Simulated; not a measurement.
# The gap of AlGaP2 (zincblende [001] superlattice) (P-4m2): a ladder of methods and an error budget

Aim: a best estimate of the quasiparticle gap of AlGaP2 (zincblende [001] superlattice) (P-4m2), with each correction and its cost laid out.

Main program and level: unnamed code; density functionals, hybrids, G0W0, plane waves, PAW.

The structure was built from a prototype and need not be the compound's stable phase.

## 1. The starting structure

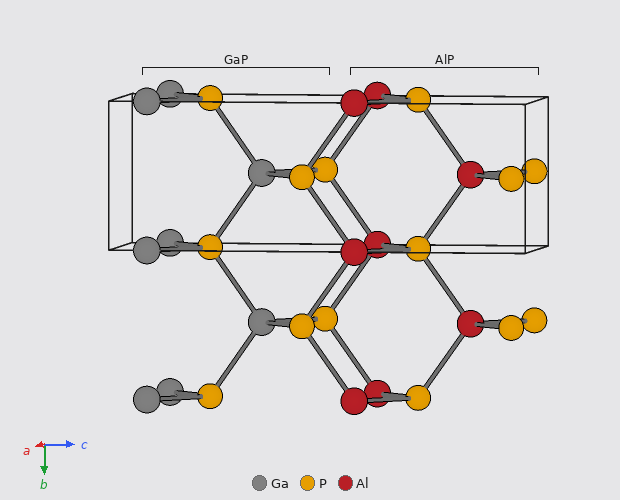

The starting structure, seen from the side, with the c axis across the page (gallium grey, phosphorus orange, aluminium red). 1×2×1 cells are drawn. Some periodic images of atoms are drawn too.

As a file:

```cif
data_structure
_symmetry_space_group_name_H-M 'P 1'
_symmetry_Int_Tables_number 1
_cell_length_a 3.8307
_cell_length_b 3.8307
_cell_length_c 10.8117
_cell_angle_alpha 90.000
_cell_angle_beta 90.000
_cell_angle_gamma 90.000
_cell_volume 158.65
loop_
_atom_site_label
_atom_site_type_symbol
_atom_site_fract_x
_atom_site_fract_y
_atom_site_fract_z
_atom_site_occupancy
Ga1 Ga 0.00000 0.00000 0.06342 1
P2 P 0.50000 0.00000 0.18748 1
Ga3 Ga 0.50000 0.50000 0.31154 1
P4 P 0.00000 0.50000 0.43609 1
Al5 Al 0.00000 0.00000 0.56159 1
P6 P 0.50000 0.00000 0.68748 1
Al7 Al 0.50000 0.50000 0.81337 1
P8 P 0.00000 0.50000 0.93888 1
```

The structure was relaxed with LDA. The runs that relaxed it are not among those shown. The default PAW set here is soft_2. Its files were made with PBE.

## 2. LDA bands

Levels along a band path, at the cheap level, show where the edges lie and whether the meshes to come will hold them.

This step: DFT, LDA, plane waves, PAW.

input.yaml

```yaml
crystal:
  lattice:
    - [3.830688335, 0.0, 0.0]
    - [0.0, 3.8306877183, 0.0]
    - [0.0, 0.0, 10.8117219548]
  atoms:
    - { symbol: Ga, position: [0.0, 0.0, 0.063424215] }
    - { symbol: P, position: [0.5, 0.0, 0.1874828193] }
    - { symbol: Ga, position: [0.5, 0.5, 0.3115414395] }
    - { symbol: P, position: [0.0, 0.5, 0.4360864885] }
    - { symbol: Al, position: [0.0, 0.0, 0.5615949064] }
    - { symbol: P, position: [0.5, 0.0, 0.6874827662] }
    - { symbol: Al, position: [0.5, 0.5, 0.813370676] }
    - { symbol: P, position: [0.0, 0.5, 0.9388790931] }
kpoints:
  mp_grid: { grid: [6, 6, 2] }
  band_path:
    path:
      - [[0.0, 0.0, 0.0], [0.0, 0.5, 0.0], [0.5, 0.5, 0.0], [0.0, 0.0, 0.0], [0.0, 0.0, 0.5], [0.0, 0.5, 0.5], [0.5, 0.5, 0.5], [0.0, 0.0, 0.5]]
      - [[0.0, 0.5, 0.0], [0.0, 0.5, 0.5]]
      - [[0.5, 0.5, 0.0], [0.5, 0.5, 0.5]]
    npoints: 10
hamiltonian:
  xc: lda
scf:
  occupations: { method: fermi_dirac, width: 0.02 }
  n_extra_bands: 6
output:
  eigenvalues: true
  write_density: true
  write_potential: true
  elf: true
  volumetric_format: npy
```

Started as:

```sh
> dft run input.yaml --threads 3 --pin off --max-ram 92160MiB --backend cuda --events-out ev --progress --plain --runs-dir out --devices 1 --max-vram 13GiB  # rebuilt from the run's record
```

Numbers of over 12 decimals in the logs are rounded to 6 here.

What it wrote:

```text
scf.n_extra_bands = 6 over 26 filled bands (N_el = 52.0): the run solves 32 bands
GPUs: using 1 of 1 available (devices: 1).
Engine: dft, x86_64-unknown-linux-gnu
Pseudopotentials: kind: paw
Pseudopotential: Ga, paw, valence charge 13, recommended cutoff 420 eV (normal), Ga.paw
Pseudopotential: P, paw, valence charge 5, recommended cutoff 420 eV (normal), P.paw
Pseudopotential: Al, paw, valence charge 3, recommended cutoff 420 eV (normal), Al.paw
Functional definition: SPW92
  exchange = slater_x
  correlation = pw_c
device memory: the entry about to start is reckoned to put 1.7 GiB on a device that reports 37.4 GiB free (of which the cap on the GPU budget leaves the run 13.0 GiB)
GPU FFT provider: cuFFT
GPU libraries: cuBLAS 13.8.2, cuFFT 12.4.0, cuSOLVER 12.3.4
Crystal: 8 atoms, lattice volume = 158.653 Å³
Basis set: ecut = 420 eV, 3061 PW (Γ)
Bands: 32, of which v1, the nominal top of the filled ones, is band 26 counted from 1 (25 counted from 0)
Symmetry: 8 space group operations
Space group: P-4m2 (ITA 115), of the structure as read, at distance tolerance 5.4e-5 Å
k-points: 20 of 72
Non-local potential: Ga, projectors of the file, l = 0: 2, l = 1: 2, l = 2: 3, l = 3: 1
Non-local potential: P, projectors of the file, l = 0: 2, l = 1: 2, l = 2: 2
Non-local potential: Al, projectors of the file, l = 0: 2, l = 1: 2, l = 2: 1
PAW form: soft (Blöchl's): semilocal exchange-correlation on the pseudo side does not see the compensation charge
PAW frozen core: Ga, regenerated for the run's functional, and the local potential with it (the file was generated under x = pbe(κ = 0.804, μ = 0.219515), c = pbe(β = 0.066725))
PAW frozen core: P, regenerated for the run's functional, and the local potential with it (the file was generated under x = pbe(κ = 0.804, μ = 0.219515), c = pbe(β = 0.066725))
PAW frozen core: Al, regenerated for the run's functional, and the local potential with it (the file was generated under x = pbe(κ = 0.804, μ = 0.219515), c = pbe(β = 0.066725))
PAW one-centre angular grid: Ga, 590 points (default); XC on 64 Gauss nodes
PAW one-centre angular grid: P, 110 points (default); XC on 64 Gauss nodes
PAW one-centre angular grid: Al, 110 points (default); XC on 64 Gauss nodes
Initial density: superposition of atomic densities (neutral atoms: chi_scale 0, normalization atom), corrected by the library's trained network
Initial wavefunctions: pseudopotential atomic-orbital guess
GPU buffer pool allocated for 54675 grid points (all kernels)
GPU transforms: local potential and band sums: pruned to the plane-wave sphere, on 25×25×75
Functional: x = slater, c = lda
SCF iter   1: F=—  HF=-11347.598381 eV  |F-HF|=—  |Δ(HF+E_count)|=         —  Δρ=5.68e-3  dr2=5.79e-2  ethr=1.77e-3  ⟨swp⟩=9.2  Hψ=3365  notcnv=0
preconditioner: auto → Resta (q_TF=auto, 2.265 Å⁻¹)  ε∞=4.2  [insulator: Δε(μ)=1.347 eV  Ē_g=11.951 eV  σ=0.020 eV  W_gap=1.00  n_scr=26 (ndim 8)  ℏωp=21.3 eV  f_vac=0.000  D(μ)=0.00/eV (n_scr^D=0)  ε∞_Penn≈4.2]
SCF iter   2: F=—  HF=-11347.586238 eV  |F-HF|=—  |Δ(HF+E_count)|=   1.21e-2  Δρ=2.82e-3  dr2=1.10e-2  ethr=1.11e-4  ⟨swp⟩=2.8  Hψ=1102  notcnv=0  defer=40
SCF iter   3: F=—  HF=-11347.583610 eV  |F-HF|=—  |Δ(HF+E_count)|=   2.63e-3  Δρ=5.97e-4  dr2=7.33e-4  ethr=2.12e-5  ⟨swp⟩=2.3  Hψ=941  notcnv=0  defer=40
SCF iter   4: F=—  HF=-11347.583543 eV  |F-HF|=—  |Δ(HF+E_count)|=   6.69e-5  Δρ=1.78e-4  dr2=5.55e-5  ethr=1.41e-6  ⟨swp⟩=2.0  Hψ=1115  notcnv=0  defer=40
SCF iter   5: F=—  HF=-11347.583577 eV  |F-HF|=—  |Δ(HF+E_count)|=   3.44e-5  Δρ=7.35e-5  dr2=9.35e-6  ethr=1.07e-7  ⟨swp⟩=2.0  Hψ=1168  notcnv=0  defer=40
SCF iter   6: F=—  HF=-11347.583572 eV  |F-HF|=—  |Δ(HF+E_count)|=   5.14e-6  Δρ=2.80e-5  dr2=1.19e-6  ethr=1.80e-8  ⟨swp⟩=2.0  Hψ=1123  notcnv=0  defer=40
SCF iter   7: F=-11347.583572 eV  HF=-11347.583572 eV  |F-HF|=1.19e-8  |Δ(HF+E_count)|=   3.76e-8  Δρ=6.28e-6  dr2=7.21e-8  ethr=1.92e-10  ⟨swp⟩=8.9  Hψ=2673  notcnv=0
SCF 1 converged in 7 iterations: F = -11347.583572 eV  dr2 = 7.21e-8
[...]
device memory: the entry about to start is reckoned to put 1.8 GiB on a device that reports 37.4 GiB free (of which the cap on the GPU budget leaves the run 13.0 GiB)
NSCF: frozen V_eff on 93 k-points
SCF converged after 7 iterations
Free energy (F): -11347.583572 eV
Harris-Foulkes:  -11347.583572 eV  (|F-HF|=1.19e-8)
Internal energy: -11347.583572 eV  (E = F + TS)
E sigma→0 (E₀):  -11347.583572 eV
Fermi energy:    6.812923 eV
--- Per-component energies (eV) ---
  E_band       = -127.043877
  E_kinetic    = 564.415919
  E_local      = -5988.137608  (includes V_loc(G=0)·N_el)
  E_nonlocal   = 1017.853788
  E_hartree    = 2785.061937
  E_xc         = -463.045085
  E_vxc        = -421.893901  (∫ρ·V_xc dr)
  E_paw        = -6873.097022  (= ΣΔE_a)
  E_vpaw       = -869.411414  (= ΣTr[D̂ρ^β])
  E_aug_tail   = -0.000233  (compensation charges beyond the density's cutoff)
  E_ewald      = -2394.673065
  E_core_change = 4.037799  (= ΣΔE_core)
  E_smearing   = -0.000000  (= −TS)
  E_closure    = -0.000000  (closes the sum)
  Σ components = -11347.583572   (vs F -11347.583572, Δ=0.00e0)
--- Band table (eV; the first three rows and the last of 20) ---
  k-point 0: bands = [... 22 lower, 4.5674, 6.1168, 6.1192, 6.1192, 7.5125, 8.0010, 8.2502, 8.5601, ... 2 higher]
  k-point 1: bands = [... 22 lower, 5.3793, 5.3793, 5.6689, 5.6689, 7.6043, 7.9216, 8.5189, 8.5859, ... 2 higher]
  k-point 2: bands = [... 22 lower, 4.6924, 4.7345, 5.5241, 6.0337, 7.9480, 8.9409, 9.0405, 9.5730, ... 2 higher]
  k-point 19: bands = [... 22 lower, 3.1409, 3.1702, 3.2334, 3.2896, 8.3494, 8.6357, 8.7247, 9.0159, ... 2 higher]
```

Run time: 7.8 s. Hardware: 1 × NVIDIA H100 80GB HBM3 (shared by 6 runs) with 3 threads of AMD EPYC 7R13 (Zen 3), shared host; peak memory 0.94 GiB.

The column dr2 measures how far the density is from self-consistency, as an energy; F and HF (Harris–Foulkes) agree once it is small.

This step gave:

```yaml
filled_bands: 26
gap: 1.374 eV
valence_top_at: Γ
conduction_bottom_at: M
least_direct_gap: 1.393 eV
```

The gap is indirect, with the least direct gap 0.020 eV higher.

The electronic bands at the labelled points (eV, zero at the top of the highest nominally filled band):

```
    point  band 23  band 24  band 25  band 26  band 27  band 28  band 29  band 30
        Γ    -1.55     0.00     0.00     0.00     1.39     1.88     2.13     2.44
        X    -0.98    -0.98    -0.97    -0.96     2.07     2.11     3.42     3.43
        M    -2.48    -2.48    -2.47    -2.47     1.37     1.42     1.97     1.97
        Γ    -1.55     0.00     0.00     0.00     1.39     1.88     2.13     2.44
        Z    -0.74    -0.74    -0.45    -0.45     1.49     1.80     2.40     2.47
        R    -1.07    -1.03    -1.02    -1.01     2.71     2.78     3.31     3.34
        A    -2.98    -2.95    -2.89    -2.83     2.23     2.52     2.61     2.90
        Z    -0.74    -0.74    -0.45    -0.45     1.49     1.80     2.40     2.47
jump to X    -0.98    -0.98    -0.97    -0.96     2.07     2.11     3.42     3.43
        R    -1.07    -1.03    -1.02    -1.01     2.71     2.78     3.31     3.34
jump to M    -2.48    -2.48    -2.47    -2.47     1.37     1.42     1.97     1.97
        A    -2.98    -2.95    -2.89    -2.83     2.23     2.52     2.61     2.90
```

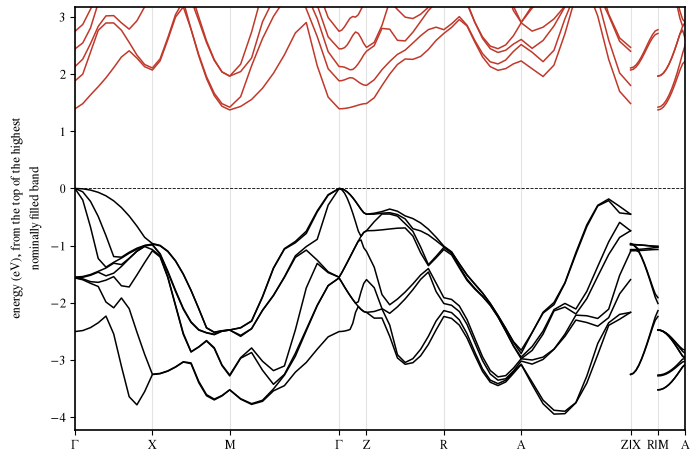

Electronic bands along the path; lines of filled and empty bands in two colours.

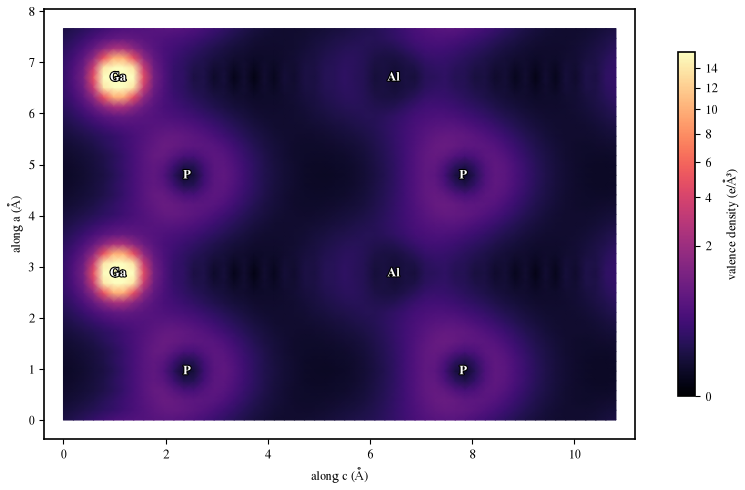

Valence density in the ca plane at fractional y = 0.000, with atoms of Ga and P and Al within 0.2 Å of it. It is the smooth field of the valence electrons, not physical close to the nuclei. The map starts off the cell's origin, so that atoms lie inside it. The colour scale is stretched toward low values.

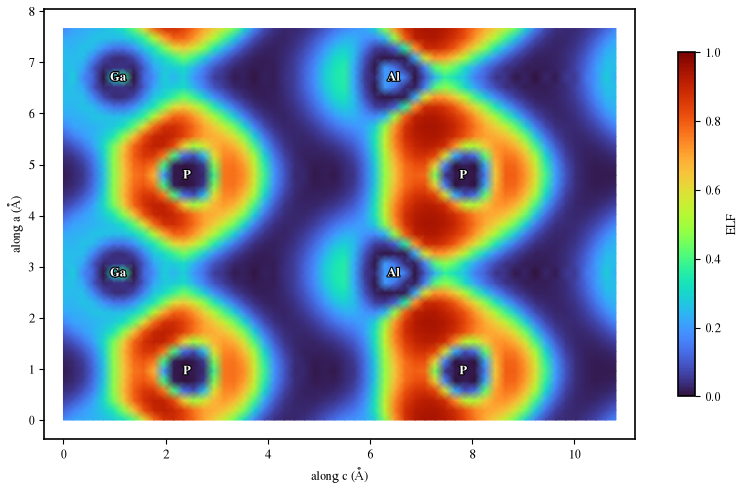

ELF in the ca plane at fractional y = 0.000, with atoms of Ga and P and Al within 0.2 Å of it. It is the smooth field of the valence electrons, not physical close to the nuclei. The map starts off the cell's origin, so that atoms lie inside it.

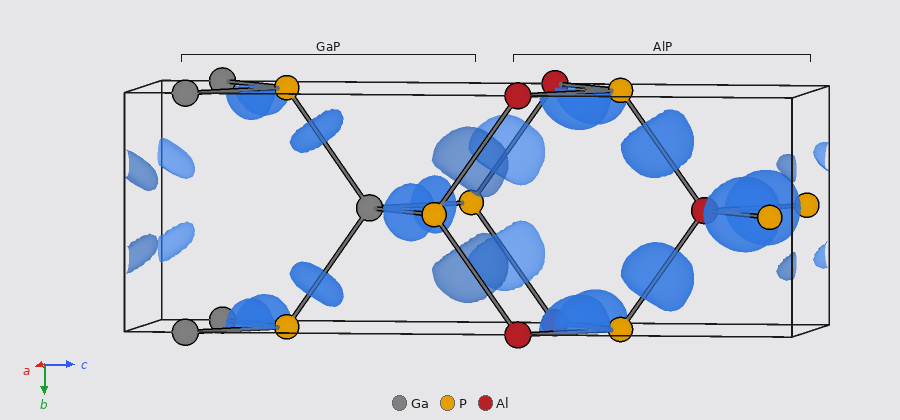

Surface of ELF = 0.85.

## 3. LDA+SOC

Spin-orbit coupling can split or shift the edges; a non-collinear run measures by how much.

This step: DFT, LDA with spin-orbit coupling, plane waves, PAW.

input.yaml, the sections that differ from step 2:

```yaml
kpoints:
  mp_grid: { grid: [6, 6, 2] }
  band_path:
    path:
      - [0.0, 0.0, 0.0]
      - [0.0, 0.5, 0.0]
      - [0.5, 0.5, 0.0]
      - [0.0, 0.0, 0.5]
      - [0.0, 0.5, 0.5]
      - [0.5, 0.5, 0.5]
    npoints: 1
scf:
  occupations: { method: fixed }
  n_extra_bands: 12
magnetization:
  noncollinear: true
  spin_orbit: true
output:
  eigenvalues: true
# crystal, hamiltonian: as in step 2
```

What it wrote:

```text
[...]
GPUs: using 1 of 1 available (devices: 1).
[...]
non-collinear run that drives no moment, with spin-orbit: no starting moment large enough to seed its density (crystal.atoms[].spin), no starting occupations that ask for one, no magnetisation constraint and no magnetic field, so the semilocal B_xc is pinned to zero
[...]
GPU FFT provider: cuFFT
[...]
k-point 0: bands = [... 48 lower, 6.1432, 6.1432, 6.1442, 6.1442, 7.5124, 7.5124, 8.0012, 8.0012, ... 8 higher]
  k-point 1: bands = [... 48 lower, 5.6502, 5.6502, 5.6885, 5.6885, 7.6042, 7.6042, 7.9214, 7.9214, ... 8 higher]
  k-point 2: bands = [... 48 lower, 5.5173, 5.5283, 6.0336, 6.0357, 7.9473, 7.9486, 8.9397, 8.9411, ... 8 higher]
  k-point 19: bands = [... 48 lower, 3.2333, 3.2333, 3.2901, 3.2901, 8.3485, 8.3485, 8.6355, 8.6355, ... 8 higher]
[key lines of the parts left out:]
SCF converged after 9 iterations
Magnetization: |M| = 0.0000 μB,  M = (+0.0000, +0.0000, +0.0000) μB
Free energy (F): -11347.745932 eV
Fermi energy:    6.144212 eV
```

Elapsed: 5.3 s, on 1 × NVIDIA H100 80GB HBM3 (shared by 6 runs) with 3 threads; peak memory 0.99 GiB.

This step gave:

```yaml
gap: 1.348 eV
valence_top_at: Γ
conduction_bottom_at: M
least_direct_gap: 1.368 eV
```

The gap stands −0.03 eV against LDA.

## 4. HSE06

The screened hybrid is the usual rung above semilocal functionals: a quarter of exact exchange, cut off beyond a few ångström.

This step: DFT, HSE06, plane waves, PAW.

Changes to input.yaml since step 3:

```diff
@@ -15,3 +15,3 @@
 kpoints:
-  mp_grid: { grid: [6, 6, 2] }
+  mp_grid: { grid: [4, 4, 2] }
   band_path:
@@ -26,9 +26,6 @@
 hamiltonian:
-  xc: lda
+  xc: hse06
 scf:
   occupations: { method: fixed }
-  n_extra_bands: 12
-magnetization:
-  noncollinear: true
-  spin_orbit: true
+  n_extra_bands: 6
 output:
```

What it wrote:

```text
[...]
GPUs: using 1 of 1 available (devices: 1).
[...]
davidson cushion auto → on  (no smearing: the cushion is to keep the highest requested band from converging to the state above it; pin scf.eigensolver.cushion to override)
[...]
GPU FFT provider: cuFFT
GPU libraries: cuBLAS 13.8.2, cuFFT 12.4.0, cuSOLVER 12.3.4
Crystal: 8 atoms, lattice volume = 158.653 Å³
Basis set: ecut = 420 eV, 3061 PW (Γ)
[...]
E sigma→0 (E₀):  -11671.914125 eV
Fermi energy:    5.892074 eV
[...]
--- Band table (eV; the first three rows and the last of 12) ---
  k-point 0: bands = [... 22 lower, 4.2037, 5.8744, 5.8744, 5.8921, 8.0859, 8.6798, 9.0251, 9.2363, ... 2 higher]
  k-point 1: bands = [... 22 lower, 5.0891, 5.0891, 5.4048, 5.4048, 8.2120, 8.5364, 9.2134, 9.2825, ... 2 higher]
  k-point 2: bands = [... 22 lower, 4.4654, 4.4825, 4.6508, 5.6419, 8.8832, 9.8059, 9.8964, 10.7051, ... 2 higher]
  k-point 11: bands = [... 22 lower, 2.6714, 2.7271, 2.7925, 2.8353, 8.9456, 9.2398, 9.3350, 9.6360, ... 2 higher]
[key lines of the parts left out:]
Free energy (F): -11671.914125 eV
```

Run time: 20 s. Hardware: 1 × NVIDIA H100 80GB HBM3 (shared by 6 runs) with 3 threads; peak memory 1.5 GiB.

Numbers from this step:

- gap: 2.164 eV
- valence top at: Γ
- conduction bottom at: M
- least direct gap: 2.194 eV

The gap stands +0.79 eV against LDA.

## 5. G0W0, 4×4×2 mesh, 119 empty bands, screening to 48 eV

G0W0 replaces the xc potential by the self-energy, built once from these orbitals. Only a window of levels is corrected, while the sums run over the empty bands that the input names.

This step: G0W0 on LDA, plane waves, PAW.

Changes to input.yaml since step 4:

```diff
@@ -16,17 +16,11 @@
   mp_grid: { grid: [4, 4, 2] }
-  band_path:
-    path:
-      - [0.0, 0.0, 0.0]
-      - [0.0, 0.5, 0.0]
-      - [0.5, 0.5, 0.0]
-      - [0.0, 0.0, 0.5]
-      - [0.0, 0.5, 0.5]
-      - [0.5, 0.5, 0.5]
-    npoints: 1
 hamiltonian:
-  xc: hse06
+  xc: lda
 scf:
   occupations: { method: fixed }
-  n_extra_bands: 6
-output:
-  eigenvalues: true
+gw:
+  n_empty_bands: 119
+  ecut_chi: 48
+  qp_bands: [v2, c2]
+  qp_kpoints: band_edges
+  screening: { model: contour_deformation }
```

What it wrote:

```text
GPUs: using 1 of 1 available (devices: 1).
[...]
GPU FFT provider: cuFFT
GPU libraries: cuBLAS 13.8.2, cuFFT 12.4.0, cuSOLVER 12.3.4
Crystal: 8 atoms, lattice volume = 158.653 Å³
Basis set: ecut = 420 eV, 3061 PW (Γ)
Bands: 34, of which v1, the nominal top of the filled ones, is band 26 counted from 1 (25 counted from 0)
Symmetry: 8 space group operations
[...]
k-points: 12 of 32
[...]
1    28      7.9235    -6.9200    -3.6241   -11.1555  0.7904     8.5391     8.5349  root
[...]
11    25      3.2399   -15.2510     2.5446   -12.5819  0.7409     3.1152     3.1155  root
    11    26      3.2948   -15.1486     2.5649   -12.4032  0.7405     3.1138     3.1144  root
    11    27      8.3523    -6.0596    -3.6554   -10.2911  0.7849     8.9323     8.9283  root
    11    28      8.6394    -6.2537    -3.7520   -10.5601  0.7835     9.1977     9.1938  root
[key lines of the parts left out:]
SCF converged after 7 iterations
Free energy (F): -11347.425092 eV
Fermi energy:    6.134402 eV
```

Run time: 11 s. Hardware: 1 × NVIDIA H100 80GB HBM3 (shared by 6 runs) with 3 threads; peak memory 1.2 GiB.

Numbers from this step:

```
bands summed                                 : 145
RPA ε∞ on this mesh (eigenvalues)            : 10.14, 12.13, 12.13
plane waves in the screening matrix          : 113
G0W0 gap on the mesh                         : 1.802 eV
k of the valence top                         : 0, 0, 0
k of the conduction bottom                   : -0.5, -0.5, 0
starting gap on the mesh                     : 1.361 eV
least direct G0W0 gap on the computed points : 1.828 eV
```

The gap on the mesh goes from 1.36 eV to 1.80 eV, a correction of +0.44 eV. Between the two edge states, bare exchange in place of the xc potential would open the gap by 5.79 eV, and correlation takes back 5.34 eV.

(Continued in part 2 of 2.)

[Paths, hosts, dates, memory and timing lines, banners, echoed tables and standing remarks are left out of the program output.]

[Logs are printed without paths, hosts, clocks, repeated set-up lines and the standing remarks that a program may print on its own settings, such as how far it seeks lower states.]

[Runs of the session that timed out or met a known fault of the program may be left out.]

[Cells called generated may have been cut or substituted from an entry of the Crystallography Open Database or the Materials Project.]

[Hosts, paths, dates, database ids (printed as entryN), source tags and the programs' standing remarks are cut or masked in the printed files.]
